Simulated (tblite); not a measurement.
# C5H12N2Si: geometry relaxation (part 1 of 3)

The run: geometry relaxation of C5H12N2Si. Method and program: GFN2-xTB geometry optimisation, gas phase (tblite 0.8.0).

It belongs to a series of runs on one base structure; here: H on N replaced by CH3.

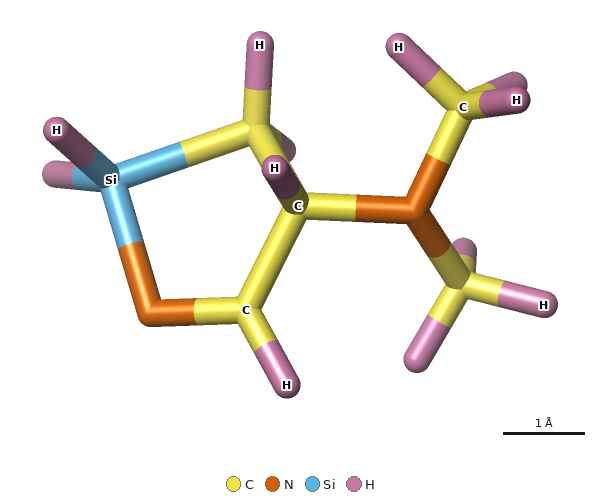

*The structure as given in the input (stick view, seen on its broad side).*

The input
```
{"job": {"kind": "relax", "xc": "GFN2-xTB", "basis": "xTB"}, "charge": 0, "multiplicity": 1}
C     -1.826700     1.045400     0.284700
N     -1.201900     0.052900    -0.525400
C     -1.600300    -1.302600    -0.223800
C      0.221200     0.247900    -0.649800
C      0.894200    -0.766900    -1.445700
N      2.133200    -0.919900    -1.284000
Si     2.670600     0.225200    -0.023500
C      0.921200     0.436500     0.694200
H     -1.085200     1.840000     0.497300
H     -2.297200     0.679700     1.224600
H     -2.647400     1.576800    -0.296800
H     -1.445600    -1.587600     0.831900
H     -1.037500    -2.018100    -0.832100
H     -2.669100    -1.438100    -0.503900
H      0.323600     1.232400    -1.197000
H      0.345300    -1.382900    -2.190400
H      3.134000     1.452100    -0.638900
H      3.578600    -0.386400     0.934700
H      0.776600    -0.398100     1.383800
H      0.807200     1.422300     1.137700
```

The first line tells a small driver script what to run in tblite; the rest is the geometry in Å.

Machine: 1 CPU thread, shared host.

Run as:
```bash
OMP_NUM_THREADS=1 python <driver script> task.json out
```

Log
```
step      E/eV     max force
  0    -662.94656    2.515
  1    -663.14817    0.850
  2    -663.21508    0.616
  3    -663.25361    0.532
  4    -663.28133    0.392
  5    -663.30030    0.338
  6    -663.31429    0.276
  7    -663.32820    0.245
  8    -663.34584    0.358
  9    -663.36204    0.326
 10    -663.37454    0.241
 11    -663.38382    0.212
 12    -663.39203    0.208
 13    -663.39948    0.209
 14    -663.40515    0.156
 15    -663.40971    0.178
 16    -663.41486    0.239
 17    -663.42119    0.251
 18    -663.42750    0.206
 19    -663.43301    0.192
 20    -663.43840    0.205
 21    -663.44520    0.223
 22    -663.45412    0.280
 23    -663.46382    0.258
 24    -663.47300    0.248
 25    -663.48143    0.212
 26    -663.48950    0.211
 27    -663.49813    0.211
 28    -663.50712    0.251
 29    -663.51593    0.282
 30    -663.52357    0.261
 31    -663.52858    0.372
 32    -663.53802    0.242
 33    -663.54644    0.250
 34    -663.55384    0.210
 35    -663.56105    0.205
 36    -663.56861    0.220
 37    -663.57385    0.224
 38    -663.57852    0.207
 39    -663.58345    0.156
 40    -663.59244    0.151
 41    -663.59712    0.127
 42    -663.60319    0.121
 43    -663.60664    0.129
 44    -663.60828    0.200
 45    -663.61079    0.115
 46    -663.61236    0.097
 47    -663.61544    0.117
 48    -663.61702    0.099
 49    -663.61980    0.102
 50    -663.62148    0.083
 51    -663.62284    0.080
 52    -663.62385    0.085
 53    -663.62496    0.060
 54    -663.62584    0.058
 55    -663.62655    0.047
 56    -663.62724    0.054
 57    -663.62796    0.064
 58    -663.62856    0.065
 59    -663.62900    0.056
 60    -663.62940    0.051
 61    -663.62991    0.057
 62    -663.63056    0.064
 63    -663.63119    0.064
 64    -663.63169    0.058
 65    -663.63212    0.045
 66    -663.63260    0.050
 67    -663.63315    0.058
 68    -663.63363    0.056
 69    -663.63399    0.036
 70    -663.63430    0.036
 71    -663.63461    0.031
 72    -663.63490    0.037
 73    -663.63514    0.036
 74    -663.63532    0.030
 75    -663.63547    0.026
 76    -663.63563    0.030
 77    -663.63580    0.032
 78    -663.63595    0.024
 79    -663.63606    0.024
 80    -663.63614    0.018
 81    -663.63622    0.018
 82    -663.63629    0.018
 83    -663.63636    0.020
 84    -663.63645    0.023
 85    -663.63655    0.023
 86    -663.63667    0.025
 87    -663.63678    0.021
 88    -663.63687    0.018
 89    -663.63694    0.017
 90    -663.63700    0.017
 91    -663.63706    0.018
 92    -663.63712    0.016
 93    -663.63718    0.015
 94    -663.63722    0.016
 95    -663.63729    0.019
 96    -663.63738    0.022
 97    -663.63750    0.025
 98    -663.63762    0.023
 99    -663.63774    0.025
100    -663.63789    0.028
101    -663.63809    0.028
102    -663.63831    0.028
103    -663.63846    0.023
104    -663.63853    0.022
105    -663.63860    0.019
106    -663.63869    0.019
107    -663.63880    0.022
108    -663.63888    0.020
109    -663.63891    0.024
110    -663.63893    0.013
111    -663.63896    0.015
112    -663.63901    0.020
113    -663.63907    0.019
114    -663.63913    0.018
115    -663.63920    0.017
116    -663.63929    0.026
117    -663.63941    0.031
118    -663.63950    0.021
119    -663.63955    0.011
120    -663.63957    0.009
```

Trajectory as extended XYZ (Å, eV, eV/Å), 24 of the 121 frames kept, from step=0 to step=120
```
20
Properties=species:S:1:pos:R:3:forces:R:3 step=0 energy=-662.94656
C    -1.8267    1.0454    0.2847   -1.0850   1.5630  -0.0750
N    -1.2019    0.0529   -0.5254   -0.4520  -0.8090  -0.4910
C    -1.6003   -1.3026   -0.2238   -0.5110  -0.3810  -0.1820
C     0.2212    0.2479   -0.6498   -1.8300   1.6110   0.6190
C     0.8942   -0.7669   -1.4457    0.3520  -0.8370  -0.8140
N     2.1332   -0.9199   -1.2840    0.7360   0.2350   0.3570
Si    2.6706    0.2252   -0.0235    0.3720  -0.7830  -0.0900
C     0.9212    0.4365    0.6942    1.8060  -0.1830  -0.4810
H    -1.0852    1.8400    0.4973   -0.6190  -0.3610   0.2290
H    -2.2972    0.6797    1.2246    0.5150   0.0880  -0.4590
H    -2.6474    1.5768   -0.2968    0.5800  -0.6660   0.4530
H    -1.4456   -1.5876    0.8319   -0.1890   0.1060  -0.0670
H    -1.0375   -2.0181   -0.8321   -0.0820   0.2010   0.1320
H    -2.6691   -1.4381   -0.5039    0.5500   0.1710   0.3810
H     0.3236    1.2324   -1.1970    0.0590  -0.6650   0.1420
H     0.3453   -1.3829   -2.1904    0.4490   0.5600   0.4170
H     3.1340    1.4521   -0.6389    0.1410   0.1660  -0.0910
H     3.5786   -0.3864    0.9347    0.1130  -0.0430  -0.1310
H     0.7766   -0.3981    1.3838   -0.5270   0.4150  -0.0160
H     0.8072    1.4223    1.1377   -0.3780  -0.3850   0.1650
20
Properties=species:S:1:pos:R:3:forces:R:3 step=5 energy=-663.30030
C    -1.8704    1.0761    0.2689   -0.0880   0.0100  -0.0530
N    -1.2481    0.0475   -0.5473    0.3270  -0.0790   0.0310
C    -1.6202   -1.3119   -0.2174   -0.0870   0.0620  -0.0010
C     0.1760    0.2655   -0.6358    0.1590   0.1300  -0.0420
C     0.9201   -0.7535   -1.4400    0.1290  -0.1420  -0.1160
N     2.1633   -0.9132   -1.2806    0.0150   0.0600  -0.0590
Si    2.7390    0.1877   -0.0438   -0.1300   0.0080   0.1840
C     0.9932    0.4315    0.6612   -0.1160  -0.0020   0.0160
H    -1.1356    1.8368    0.5255   -0.1450   0.1020  -0.0430
H    -2.2667    0.6844    1.2046   -0.1270  -0.1020   0.0810
H    -2.6689    1.5560   -0.2961   -0.1770  -0.0460   0.0130
H    -1.4677   -1.5804    0.8375   -0.0350   0.0690   0.0750
H    -1.0420   -2.0078   -0.8249   -0.0850   0.0580   0.0710
H    -2.6703   -1.4362   -0.4706   -0.1360  -0.0570   0.0940
H     0.3125    1.2030   -1.2011   -0.0910   0.0220  -0.0730
H     0.3893   -1.3442   -2.1790    0.0810   0.0650  -0.1070
H     3.1538    1.4524   -0.6422    0.1830  -0.0100  -0.0230
H     3.6191   -0.4089    0.9340    0.2430  -0.1330  -0.0230
H     0.7298   -0.3499    1.3711   -0.0150  -0.1290  -0.0080
H     0.7886    1.3757    1.1537    0.0950   0.1160  -0.0170
20
Properties=species:S:1:pos:R:3:forces:R:3 step=10 energy=-663.37454
C    -1.9090    1.0698    0.2565    0.0290  -0.0550   0.0480
N    -1.2324    0.0484   -0.5348   -0.1410   0.0400  -0.0570
C    -1.6461   -1.2963   -0.1962    0.0870   0.0020   0.0550
C     0.1964    0.2755   -0.6462   -0.1110  -0.0740   0.0220
C     0.9640   -0.7463   -1.4576   -0.0950   0.1900   0.0180
N     2.2061   -0.8905   -1.2855   -0.1300   0.0430   0.0940
Si    2.7674    0.1748   -0.0002    0.0670  -0.0020  -0.0760
C     1.0014    0.4326    0.6625   -0.0320   0.0110  -0.0480
H    -1.2247    1.8736    0.5190   -0.0110   0.0630  -0.0960
H    -2.2897    0.6576    1.1960   -0.0600  -0.0120   0.0010
H    -2.7428    1.5118   -0.2974    0.0100  -0.1870  -0.0450
H    -1.4955   -1.5492    0.8637    0.0360   0.0060   0.0780
H    -1.0751   -1.9958   -0.7993   -0.0200  -0.1100   0.0080
H    -2.7073   -1.4375   -0.4198    0.1000   0.1820  -0.0340
H     0.2846    1.2067   -1.2345    0.0960  -0.0270   0.0930
H     0.4414   -1.3082   -2.2264    0.1000   0.0340  -0.0200
H     3.2291    1.4225   -0.6350    0.0570  -0.1660   0.1650
H     3.7172   -0.4637    0.9069   -0.0940   0.0190  -0.1430
H     0.6974   -0.3590    1.3520    0.0880   0.0490  -0.0290
H     0.8127    1.3840    1.1537    0.0260  -0.0060  -0.0340
20
Properties=species:S:1:pos:R:3:forces:R:3 step=16 energy=-663.41486
C    -1.9369    1.0544    0.2503   -0.0310  -0.0150  -0.0220
N    -1.2319    0.0475   -0.5357   -0.0870   0.0300   0.0860
C    -1.6411   -1.2901   -0.1720   -0.0010  -0.0130   0.0100
C     0.1900    0.2850   -0.6441   -0.0150   0.0000   0.0040
C     0.9591   -0.7148   -1.4673    0.0880  -0.0400  -0.0460
N     2.1955   -0.8738   -1.2818    0.0890  -0.0330  -0.0310
Si    2.7719    0.1571    0.0107    0.1180   0.0150  -0.0320
C     1.0026    0.4390    0.6534    0.1160   0.0110   0.1090
H    -1.2895    1.9018    0.4793   -0.0740  -0.0570  -0.0770
H    -2.3097    0.6436    1.1994    0.1120   0.0690  -0.0860
H    -2.7950    1.4259   -0.3171   -0.0030  -0.0620  -0.0030
H    -1.4925   -1.5252    0.8962    0.0240   0.0110  -0.0610
H    -1.0995   -2.0189   -0.7704    0.0230  -0.0090   0.0280
H    -2.7054   -1.3846   -0.3964    0.0220  -0.0280   0.0380
H     0.2919    1.2162   -1.2214   -0.0200   0.1230  -0.0020
H     0.4879   -1.2681   -2.2666   -0.2240   0.0020  -0.0830
H     3.3086    1.3826   -0.5850    0.0140   0.0170   0.0500
H     3.7494   -0.5071    0.8585   -0.1060  -0.0700   0.0160
H     0.7101   -0.3506    1.3440   -0.0100  -0.0200   0.0790
H     0.8295    1.3908    1.1434   -0.0370   0.0670   0.0220
20
Properties=species:S:1:pos:R:3:forces:R:3 step=21 energy=-663.44520
C    -1.9691    1.0355    0.2215    0.0560   0.0530  -0.0450
N    -1.2209    0.0432   -0.5300    0.1210  -0.0600  -0.0830
C    -1.6299   -1.2887   -0.1516    0.0160  -0.0110  -0.0050
C     0.1999    0.3004   -0.6362    0.0350   0.0430   0.0340
C     0.9600   -0.6915   -1.4935   -0.0770   0.0910   0.0420
N     2.1947   -0.8713   -1.3062   -0.0580   0.1060  -0.1020
Si    2.7948    0.1391   -0.0008   -0.1680  -0.0690   0.0720
C     1.0289    0.4487    0.6660   -0.0930  -0.0190  -0.0980
H    -1.3666    1.9202    0.4011    0.0050   0.1410  -0.1130
H    -2.2862    0.6561    1.1979   -0.0100  -0.0190   0.0520
H    -2.8582    1.3209   -0.3470   -0.0110  -0.0140   0.0410
H    -1.4714   -1.5064    0.9154    0.0040  -0.0190   0.0560
H    -1.1062   -2.0433   -0.7338    0.0270   0.0580  -0.0520
H    -2.6980   -1.3535   -0.3619   -0.0040  -0.1580   0.0300
H     0.2888    1.2568   -1.1863   -0.0310  -0.1110   0.0350
H     0.4482   -1.2093   -2.3065    0.0690   0.0990   0.1870
H     3.3918    1.3681   -0.5173   -0.0120   0.0290  -0.0450
H     3.7283   -0.5915    0.8350   -0.0210  -0.1100   0.0690
H     0.7321   -0.3325    1.3705    0.0350   0.0490  -0.0490
H     0.8339    1.4097    1.1416    0.1180  -0.0770  -0.0260
20
Properties=species:S:1:pos:R:3:forces:R:3 step=26 energy=-663.48950
C    -1.9879    1.0281    0.1748   -0.0940  -0.0200   0.0350
N    -1.2052    0.0318   -0.5353   -0.1640   0.0680   0.0780
C    -1.6042   -1.2955   -0.1232    0.0210  -0.0130   0.0220
C     0.2062    0.3232   -0.6127   -0.0790  -0.0090  -0.0160
C     0.9484   -0.6229   -1.5104    0.0310  -0.0330   0.0200
N     2.1862   -0.8142   -1.3711    0.0280   0.0890   0.0750
Si    2.8003    0.0999    0.0007    0.1350   0.0240  -0.0470
C     1.0481    0.4539    0.6678    0.0530   0.0090   0.1030
H    -1.4689    1.9857    0.2359   -0.0270  -0.1400  -0.0580
H    -2.2348    0.6883    1.1906    0.0940   0.1750   0.0310
H    -2.9282    1.1767   -0.3615   -0.0370   0.0280   0.0050
H    -1.4353   -1.4925    0.9485    0.0850  -0.0150  -0.0320
H    -1.0908   -2.0513   -0.7121    0.0930   0.0140   0.0240
H    -2.6768   -1.3917   -0.3051    0.0400  -0.0050  -0.0340
H     0.2711    1.2882   -1.1354   -0.0140   0.0960  -0.0700
H     0.3868   -1.1049   -2.2980    0.0510  -0.0960  -0.1810
H     3.4700    1.3360   -0.4363   -0.0820  -0.1760   0.0350
H     3.6545   -0.7445    0.8304   -0.0810   0.0240  -0.0520
H     0.7652   -0.3039    1.3951   -0.1130  -0.0950   0.0030
H     0.8900    1.4203    1.1348    0.0600   0.0770   0.0590
20
Properties=species:S:1:pos:R:3:forces:R:3 step=31 energy=-663.52858
C    -2.0501    1.0207    0.1346    0.2230  -0.1540   0.0270
N    -1.2206    0.0343   -0.5243    0.1830  -0.1230   0.0350
C    -1.5635   -1.3017   -0.0851    0.0400   0.0050  -0.0390
C     0.1897    0.3594   -0.5907    0.0280   0.0370  -0.0280
C     0.9307   -0.5519   -1.5358    0.0150   0.0240  -0.0300
N     2.1730   -0.7215   -1.4202   -0.0160  -0.2510  -0.1500
Si    2.8098    0.0491    0.0084   -0.3360  -0.0700   0.1440
C     1.0675    0.4603    0.6889   -0.1540  -0.0370  -0.1310
H    -1.6062    1.9988    0.0195    0.0490   0.2730  -0.0380
H    -2.1581    0.8113    1.2073   -0.1140   0.0810   0.0090
H    -3.0221    1.0214   -0.3530   -0.1920  -0.0180   0.1250
H    -1.3557   -1.4836    0.9817   -0.0100   0.0310  -0.0160
H    -1.0305   -2.0472   -0.6733    0.0730   0.0610   0.0070
H    -2.6337   -1.4362   -0.2540    0.0480  -0.0320   0.0420
H     0.2413    1.3387   -1.0975   -0.0430  -0.0190   0.0580
H     0.3832   -1.0176   -2.3517    0.0550   0.0800   0.0200
H     3.5467    1.2408   -0.3393    0.2050   0.2550  -0.0690
H     3.5529   -0.9116    0.7990    0.0970  -0.1030   0.0600
H     0.7540   -0.2976    1.4108   -0.0420   0.1480  -0.0290
H     0.9865    1.4449    1.1523   -0.1090  -0.1870   0.0040
20
Properties=species:S:1:pos:R:3:forces:R:3 step=37 energy=-663.57385
C    -2.0704    1.0260    0.1087   -0.0050  -0.0350  -0.0100
N    -1.2189    0.0306   -0.5057    0.0230   0.0800  -0.0790
C    -1.5027   -1.3119   -0.0555    0.0480   0.0750   0.0180
C     0.1783    0.3901   -0.5985    0.0760   0.0140   0.0410
C     0.9290   -0.4936   -1.5748   -0.0720   0.0320  -0.0170
N     2.1635   -0.7062   -1.4522   -0.0750  -0.0130   0.0610
Si    2.7849   -0.0040    0.0240    0.0300  -0.0190   0.0440
C     1.0488    0.4504    0.6818    0.0580  -0.0090   0.0380
H    -1.7290    2.0157   -0.1793   -0.0040   0.0870  -0.0390
H    -2.1131    0.9830    1.2040    0.1750  -0.0810   0.1140
H    -3.0891    0.8948   -0.2554   -0.0630  -0.0530  -0.0780
H    -1.2773   -1.4746    1.0074    0.0040  -0.0120   0.0910
H    -0.9230   -2.0210   -0.6451   -0.0190   0.0060   0.0200
H    -2.5655   -1.5004   -0.2076    0.0190  -0.0530  -0.0250
H     0.1945    1.3911   -1.0584    0.0390  -0.0470  -0.0350
H     0.3943   -0.9224   -2.4160   -0.0690   0.0880  -0.0220
H     3.6170    1.1652   -0.2648   -0.0490  -0.0680   0.0340
H     3.4630   -1.0514    0.7744    0.0510   0.0030   0.0300
H     0.6919   -0.2697    1.4170   -0.0070  -0.1090  -0.0760
H     1.0187    1.4188    1.1737   -0.1600   0.1140  -0.1080
20
Properties=species:S:1:pos:R:3:forces:R:3 step=42 energy=-663.60319
C    -2.0846    1.0294    0.0875    0.0050  -0.0280   0.0540
N    -1.2107    0.0422   -0.5048   -0.0620  -0.0820  -0.0530
C    -1.4527   -1.3003   -0.0253   -0.0460  -0.0560  -0.0210
C     0.1808    0.4181   -0.5979   -0.0640  -0.0160  -0.0470
C     0.9130   -0.4475   -1.5947    0.0570   0.0210  -0.0370
N     2.1365   -0.7070   -1.4543    0.0120  -0.0060  -0.0260
Si    2.7722   -0.0539    0.0411   -0.0620  -0.0230   0.0100
C     1.0441    0.4489    0.6825   -0.0850   0.0450  -0.0170
H    -1.8380    2.0163   -0.3095   -0.0320  -0.1000   0.0450
H    -2.0343    1.0674    1.1877    0.0680   0.0060  -0.0400
H    -3.1120    0.7890   -0.1944    0.0200   0.0220   0.0240
H    -1.2266   -1.4563    1.0430    0.0040   0.0900  -0.0580
H    -0.8597   -2.0016   -0.6125    0.0650   0.0360   0.0580
H    -2.5049   -1.5436   -0.1797   -0.0050   0.0580   0.0060
H     0.1864    1.4254   -1.0395    0.0450   0.0080  -0.0380
H     0.3719   -0.8108   -2.4633   -0.0050   0.0270   0.0140
H     3.6547    1.0859   -0.1930   -0.0330  -0.0090  -0.0220
H     3.4182   -1.1410    0.7597    0.0250  -0.0310   0.0670
H     0.6618   -0.2788    1.3987    0.0310   0.0170  -0.0200
H     0.9786    1.4287    1.1463    0.0610   0.0200   0.1020
20
Properties=species:S:1:pos:R:3:forces:R:3 step=47 energy=-663.61544
C    -2.0874    1.0258    0.0879    0.0420  -0.0520  -0.0960
N    -1.2213    0.0399   -0.5190    0.0710  -0.0110  -0.0430
C    -1.4312   -1.3025   -0.0214    0.0120   0.0490  -0.0100
C     0.1699    0.4297   -0.6084    0.0270   0.0230   0.0090
C     0.9102   -0.4264   -1.6088   -0.0060   0.0090   0.0050
N     2.1277   -0.7078   -1.4582   -0.0420  -0.0070   0.0100
Si    2.7521   -0.0846    0.0555   -0.0200   0.0300  -0.0100
C     1.0248    0.4544    0.6787    0.0280  -0.0220  -0.0010
H    -1.8824    1.9957   -0.3618    0.0010   0.0420  -0.0040
H    -1.9709    1.1167    1.1758    0.0020  -0.0540   0.0590
H    -3.1191    0.7591   -0.1419   -0.0290  -0.0180   0.0960
H    -1.2001   -1.4303    1.0484   -0.0370   0.0570  -0.0190
H    -0.8008   -1.9844   -0.5923   -0.0390  -0.0190   0.0350
H    -2.4775   -1.5697   -0.1736    0.0320  -0.0060  -0.0190
H     0.1840    1.4391   -1.0462   -0.0350  -0.0040  -0.0150
H     0.3645   -0.7613   -2.4856    0.0420  -0.0040  -0.0200
H     3.6459    1.0479   -0.1764   -0.0160  -0.0180  -0.0030
H     3.3911   -1.1796    0.7776   -0.0440   0.0320   0.0160
H     0.6398   -0.2797    1.3855   -0.0240   0.0250   0.0200
H     0.9754    1.4288    1.1618    0.0330  -0.0500  -0.0100
20
Properties=species:S:1:pos:R:3:forces:R:3 step=52 energy=-663.62385
C    -2.0815    1.0162    0.0818   -0.0050   0.0220   0.0820
N    -1.2192    0.0406   -0.5465   -0.0380   0.0320   0.0230
C    -1.4168   -1.2930   -0.0238   -0.0170   0.0000   0.0020
C     0.1700    0.4418   -0.6202   -0.0120  -0.0080  -0.0090
C     0.9096   -0.4132   -1.6198    0.0200   0.0040  -0.0150
N     2.1183   -0.7198   -1.4534    0.0350  -0.0210  -0.0190
Si    2.7365   -0.1012    0.0633    0.0220  -0.0190  -0.0080
C     1.0149    0.4528    0.6744   -0.0240  -0.0050  -0.0020
H    -1.9132    1.9881   -0.3811   -0.0250  -0.0070   0.0130
H    -1.9224    1.1122    1.1671    0.0510  -0.0080  -0.0040
H    -3.1223    0.7316   -0.0777    0.0300  -0.0310  -0.0400
H    -1.2020   -1.3831    1.0515   -0.0180   0.0060   0.0250
H    -0.7749   -1.9860   -0.5650    0.0100  -0.0120   0.0040
H    -2.4563   -1.5773   -0.1801   -0.0260  -0.0150  -0.0380
H     0.1771    1.4498   -1.0604    0.0040   0.0160   0.0390
H     0.3743   -0.7265   -2.5106    0.0180  -0.0160  -0.0040
H     3.6365    1.0213   -0.1702    0.0300   0.0440  -0.0160
H     3.3706   -1.1877    0.7986   -0.0400  -0.0070   0.0250
H     0.6182   -0.2757    1.3801   -0.0310  -0.0140  -0.0100
H     0.9776    1.4198    1.1695    0.0160   0.0380  -0.0470
```

Run time: the GFN2-xTB geometry optimisation behind this (20 atoms in its input) took 0.97 s (wall time) on one thread of Arm Neoverse V1, with a peak memory of 0.18 GiB. The machine was shared, so the time is rough.
